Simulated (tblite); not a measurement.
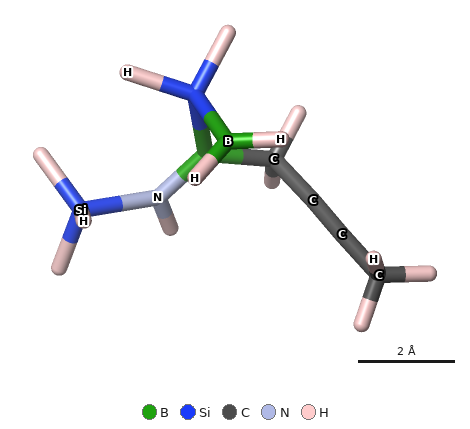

The input geometry (stick view, seen at a tilt).

## Frequency calculation of C4H13B2NSi2

C4H13B2NSi2, SMILES B[SiH2]B(CC#CC)N[SiH3], computed with GFN2-xTB harmonic vibrations, gas phase (tblite 0.8.0).

It belongs to a series of runs on one base structure; here: H on B replaced by NHSiH3.

### Input
```
{"job": {"kind": "ir", "xc": "GFN2-xTB", "basis": "xTB"}, "charge": 0, "multiplicity": 1}
B     -0.239157     1.739054     1.558047
Si    -1.537418     1.527347     0.127693
B     -0.938741    -0.092196    -0.834032
C      0.234002     0.027810    -1.918701
C      1.471395     0.075211    -1.158388
C      2.456601     0.099770    -0.474653
C      3.671656     0.142006     0.313891
N     -1.379931    -1.373520    -0.490198
Si    -2.535445    -1.914482     0.703079
H      0.742975     2.360250     1.415287
H     -0.348730     1.159126     2.571268
H     -2.949109     1.405751     0.573932
H     -1.638071     2.674340    -0.810846
H      0.167657     0.936530    -2.523456
H      0.282160    -0.823603    -2.607391
H      3.561916     0.860556     1.126429
H      4.516905     0.439381    -0.307740
H      3.877091    -0.840368     0.740496
H     -0.955165    -2.135354    -1.004778
H     -2.421873    -3.376612     0.680565
H     -2.171406    -1.381340     2.015081
H     -3.877724    -1.490270     0.303566
```

The first line tells a small driver script what to run in tblite; the rest is the geometry in Å.

Launched with:
```bash
OMP_NUM_THREADS=1 python <driver script> task.json out
```

### Log
```
mode    cm-1     km/mol
  1      18.2      0.08
  2      20.2      0.24
  3      24.5      0.63
  4      48.5      0.15
  5      68.0      0.46
  6      92.1      0.31
  7     127.7      0.76
  8     129.7      0.44
  9     182.3      3.94
 10     196.2      0.62
 11     217.5      6.03
 12     253.0      2.36
 13     297.4      0.21
 14     303.6      0.76
 15     345.9      5.09
 16     413.4     40.62
 17     429.8     11.34
 18     505.2      2.25
 19     555.0      7.34
 20     570.3     88.74
 21     607.8    139.52
 22     626.5     53.43
 23     650.5     20.65
 24     686.1     14.09
 25     703.1     14.38
 26     746.3     19.83
 27     767.8      0.91
 28     771.7    175.01
 29     779.1    157.62
 30     782.0     44.81
 31     802.6    430.55
 32     875.7    284.73
 33     893.0     73.16
 34     997.2     51.28
 35    1026.8     14.86
 36    1029.7      7.57
 37    1114.6      8.76
 38    1188.7      7.96
 39    1190.3     49.30
 40    1225.5    104.52
 41    1263.5     28.33
 42    1344.8    468.69
 43    1393.4      2.71
 44    1463.7      3.68
 45    1464.1      1.21
 46    1464.7      4.89
 47    2069.3    565.29
 48    2086.8    284.79
 49    2232.0    364.44
 50    2258.7    329.82
 51    2270.0    139.64
 52    2407.6      0.24
 53    2621.9     91.23
 54    2651.9    129.94
 55    2914.8     64.94
 56    2952.5     43.48
 57    2990.5     31.46
 58    2993.0     32.47
 59    3003.0     33.40
 60    3382.7     11.86
```

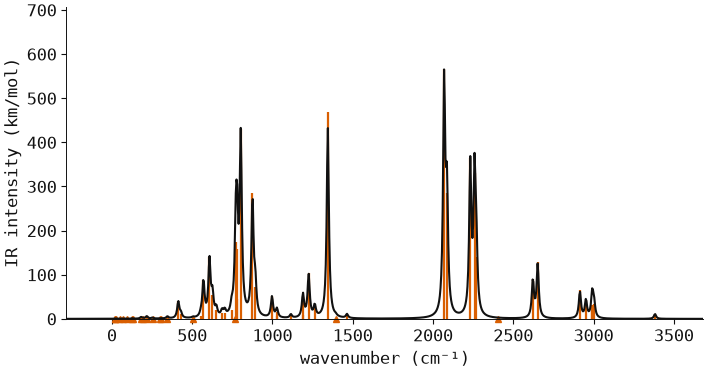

Harmonic infrared spectrum, unscaled: sticks (degenerate modes added up, dark ones marked on the axis) with a Lorentzian envelope of 16 cm⁻¹ full width, scaled to the tallest stick. 60 modes from 18 to 3383 cm⁻¹, none imaginary. The strongest line is at 2069 cm⁻¹ (565 km/mol).

### Summary

```csv
quantity,value
outcome,converged
total energy,−652.8250 eV
zero-point energy,96.4850 kcal/mol
hardware,"1 CPU thread, shared host"
wall time,2 s
peak memory,0.18 GiB
```

Hardware used: one thread of Arm Neoverse N1. The machine was shared with other jobs.
